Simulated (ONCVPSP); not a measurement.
# Run report: Bi, pseudopotential generation

Bismuth (Bi, Z = 83), core [Xe] 4f14 5d10, reference valence 6s1 6p4, valence charge 5. Level asked for: ONCV potential, PBEsol, scalar-relativistic, made with ONCVPSP 4.0.1.

What the run reported:

- outcome: ended with an error
- hardware: 1 CPU thread, shared host
- wall time: 1.9 s

Diagnosis:

The generator stopped with the message “ERROR pspot: first pseudo wave function has node, program will stop”. In words: the optimised pseudo-wave of the first projector has a node, so the radial equation cannot be inverted for a potential. It was at work on the d channel when it stopped.

Input file:
```
# ATOM AND REFERENCE CONFIGURATION
# atsym  z   nc   nv     iexc    psfile
  Bi 83.00   13    2  -116133      upf
#
#   n    l    f
    1    0    2.00
    2    0    2.00
    2    1    6.00
    3    0    2.00
    3    1    6.00
    3    2   10.00
    4    0    2.00
    4    1    6.00
    4    2   10.00
    4    3   14.00
    5    0    2.00
    5    1    6.00
    5    2   10.00
    6    0    1.00
    6    1    4.00
#
# PSEUDOPOTENTIAL AND OPTIMIZATION
# lmax
    2
#
#   l,   rc,      ep,       ncon, nbas, qcut
    0    1.45    0.00    3    7    3.70
    1    1.90    0.00    3    6    3.80
    2    1.70    0.43    3    7    6.60
#
# LOCAL POTENTIAL
# lloc, lpopt,  rc(5),   dvloc0
    4    5    0.95    4.00
#
# VANDERBILT-KLEINMAN-BYLANDER PROJECTORs
# l, nproj, debl
    0    3    2.20
    1    3    2.50
    2    1    3.90
#
# MODEL CORE CHARGE
# icmod, fcfact, rcfact
    1    0.60    0.00
#
# LOG DERIVATIVE ANALYSIS
# epsh1, epsh2, depsh
   -2.00    5.00    0.02
#
# OUTPUT GRID
# rlmax, drl
    6.00    0.01
#
# TEST CONFIGURATIONS
# ncnf
    4
# nvcnf
#   n    l    f
    2
    6    0    2.00
    6    1    3.00
#
    2
    6    0    2.00
    6    1    2.00
#
    2
    6    0    2.00
    6    1    1.00
#
    2
    6    0    1.00
    6    1    3.00
#
```

Launched with:
```bash
oncvpsp.x < Bi.dat > Bi.out
```

Log (extracts):
```
ONCVPSP  (Optimized Norm-Conservinng Vanderbilt PSeudopotential)
scalar-relativistic version 4.0.1

#   n    l    f        energy (Ha)
    1    0    2.00    -3.3316826E+03
    2    0    2.00    -5.9867041E+02
    2    1    6.00    -5.1206106E+02
    3    0    2.00    -1.4455442E+02
    3    1    6.00    -1.1981919E+02
    3    2   10.00    -9.5000136E+01
    4    0    2.00    -3.3215875E+01
    4    1    6.00    -2.5113071E+01
    4    2   10.00    -1.5862530E+01
    4    3   14.00    -5.6742456E+00
    5    0    2.00    -5.8638882E+00
    5    1    6.00    -3.5855316E+00
    5    2   10.00    -1.0540404E+00
    6    0    1.00    -5.7201032E-01
    6    1    4.00    -1.9373304E-01

Reference configufation results
  iterations    20
  all-electron total energy (Ha)   -2.15246976D+04

Begin loop to  construct optimized pseudo wave functions
and semi-local pseudopoentials for all angular momenta

   Wellstate for l =  0  n =  8
     eigenvalue =   1.6280
     asymptotic potential =   2.1280
     half-point radius =  4.3129

   Wellstate for l =  0  n =  8
     eigenvalue =   3.8280
     asymptotic potential =   4.3280
     half-point radius =  2.9265

Calculating optimized projector #   1

 for l=   0

    Fraction of norm inside rc  0.142074
    Optimizing pswf for qcut=   3.71 a_B^-1,  ecut=   6.89 Ha
    Residual kinetic energy error=  2.46D-02 Ha

    Energy error per electron        Cutoff
         Ha          eV             Ha
         0.01000     0.27211       33.34
         0.00100     0.02721       75.85
         0.00010     0.00272       90.79
         0.00001     0.00027      152.33

Calculating optimized projector #   2

 for l=   0

    Fraction of norm inside rc  0.060334
    Optimizing pswf for qcut=   3.71 a_B^-1,  ecut=   6.89 Ha
    Residual kinetic energy error=  6.09D-03 Ha

    Energy error per electron        Cutoff
         Ha          eV             Ha
         0.01000     0.27211        6.45
         0.00100     0.02721       27.20
         0.00010     0.00272      105.82
         0.00001     0.00027      137.42

Calculating optimized projector #   3

 for l=   0

    Fraction of norm inside rc  0.083427
    Optimizing pswf for qcut=   3.71 a_B^-1,  ecut=   6.89 Ha
    Residual kinetic energy error=  1.60D-01 Ha

    Energy error per electron        Cutoff
         Ha          eV             Ha
         0.01000     0.27211        9.76
         0.00100     0.02721       18.11
         0.00010     0.00272      109.30
         0.00001     0.00027      151.57

   Wellstate for l =  1  n =  8
     eigenvalue =   2.3063
     asymptotic potential =   2.8063
     half-point radius =  4.0816

   Wellstate for l =  1  n =  8
     eigenvalue =   4.8063
     asymptotic potential =   5.3063
     half-point radius =  2.9829

Calculating optimized projector #   1

 for l=   1

    Fraction of norm inside rc  0.146734
    Optimizing pswf for qcut=   3.80 a_B^-1,  ecut=   7.24 Ha
    Residual kinetic energy error=  2.89D-04 Ha

    Energy error per electron        Cutoff
         Ha          eV             Ha
         0.01000     0.27211        2.38
         0.00100     0.02721        5.70
         0.00010     0.00272       28.39
         0.00001     0.00027       61.31

Calculating optimized projector #   2

 for l=   1

    Fraction of norm inside rc  0.117353
    Optimizing pswf for qcut=   3.80 a_B^-1,  ecut=   7.24 Ha
    Residual kinetic energy error=  2.16D-02 Ha

    Energy error per electron        Cutoff
         Ha          eV             Ha
         0.01000     0.27211       20.50
         0.00100     0.02721       45.04
         0.00010     0.00272       85.64

Calculating optimized projector #   3

 for l=   1

    Fraction of norm inside rc  0.122495
    Optimizing pswf for qcut=   3.80 a_B^-1,  ecut=   7.24 Ha
    Residual kinetic energy error=  1.80D-01 Ha

    Energy error per electron        Cutoff
         Ha          eV             Ha
         0.01000     0.27211       50.48
         0.00100     0.02721       78.47

   Wellstate for l =  2  n =  6
     eigenvalue =   0.4300
     asymptotic potential =   0.9300
     half-point radius =  4.0243

Calculating optimized projector #   1

 for l=   2

    Fraction of norm inside rc  0.072846
    Optimizing pswf for qcut=   6.60 a_B^-1,  ecut=  21.80 Ha
    Residual kinetic energy error=  4.19D-04 Ha
 ERROR pspot:  first pseudo wave function has node,          program will stop
 ERROR pspot: try changing psp parameters for this l
```

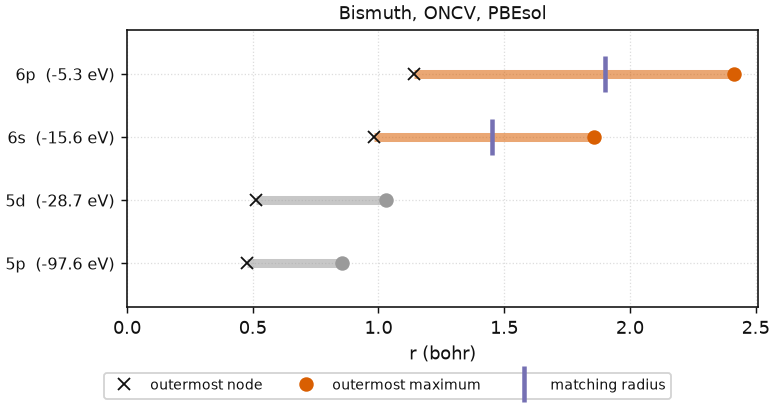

Fig. 1: Outer shells of the all-electron reference atom: each bar runs from the outermost node (or the nucleus) to the outermost maximum of u(r); the tick is the radius chosen for the pseudo-wave. Shells without a tick have no pseudo-wave of their own. Levels, nodes and maxima are from ld1.x, scalar-relativistic.

- Radii against the shells: 6s: 1.45 bohr, between node and maximum; 6p: 1.90 bohr, between node and maximum.
